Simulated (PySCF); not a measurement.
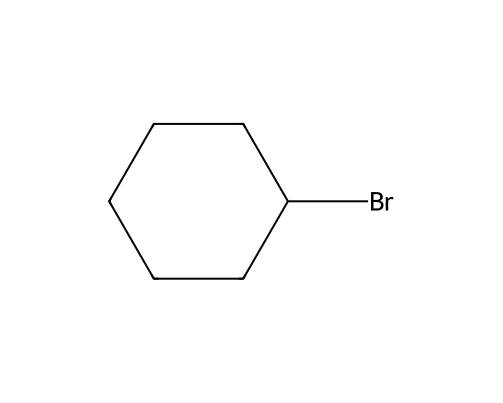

(Drawn from a calculation with PySCF.)

Question: Transcribe the drawing into SMILES.

Answer: BrC1CCCCC1

Question: What is the molecular formula?

Answer: C6H11Br.

Question: An optimisation with PBE0-D3(BJ)/def2-SVP gave a structure of which point group?

Answer: Cs.

The PBE0-D3(BJ)/def2-SVP geometry optimisation behind this (18 atoms in its input) needed 87 s on one thread (processor not recorded).
